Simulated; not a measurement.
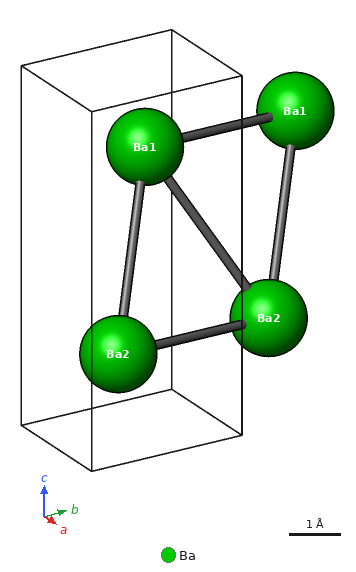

Crystalline Ba (built on the hcp type), before the relaxation. A ball-and-stick model of the cell of the calculation, repeated 1 × 2 × 1 with one cell outlined, seen slightly off an axis.

Case: volume 63.506 Å^3/atom.

All numbers below come from DFT r2SCAN, scalar-relativistic, plane waves, PAW.

Input
```yaml
crystal:
  lattice:
    - [4.4779557045, 0.0, 0.0]
    - [-2.2389778522, 3.8780233971, 0.0]
    - [0.0, 0.0, 7.3139943172]
  atoms:
    - { symbol: Ba, position: [0.3333333333, 0.6666666667, 0.75] }
    - { symbol: Ba, position: [0.6666666667, 0.3333333333, 0.25] }
basis:
  ecutwfc: 600
  ecutrho_ratio: 5
kpoints:
  mp_grid: { grid: [12, 12, 6] }
hamiltonian:
  xc: r2scan
scf:
  occupations: { method: gaussian, width: 0.05 }
output:
  forces: true
  stress: true
  eigenvalues: true
relax:
  f_tol: 0.01
  max_steps: 40
  cell: { stress_tol: 0.1, fix: [volume] }
```

Where does the relaxation end?

Answer. The energy falls by 0.5 meV per atom in 2 accepted moves (3 points after the start). All forces vanish by symmetry, so only the cell relaxes. The pressure goes from 0.32 to 0.32 GPa. The SCF was repeated once at an unchanged geometry on a basis and grid sized afresh for the cell, which shifted the energy by less than 0.05 meV per atom at most. No atom moves by more than 0.005 Å relative to the cell. The drawn cell changes at constant volume: a = b 4.478 → 4.456 Å (−0.5 %), c 7.314 → 7.385 Å (+1.0 %). Among the contacts that change: Ba1–Ba2 4.479 → 4.501 Å, Ba1–Ba1 4.478 → 4.456 Å. The space group stays P6_3/mmc (No. 194).

Final geometry:

```
Ba
1.0
     4.45627    0.00000    0.00000
    -2.22814    3.85925    0.00000
     0.00000    0.00000    7.38534
Ba
2
Cartesian
  0.0000 2.5728 5.5390
  2.2281 1.2864 1.8463
```

The end point in the same view:

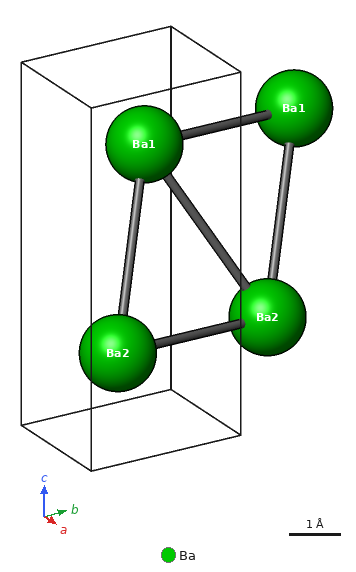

The r2SCAN fixed-volume relaxation behind this (2 atoms in its input) took 48 s of wall time on 2 threads (processor not recorded). The program was a development build.
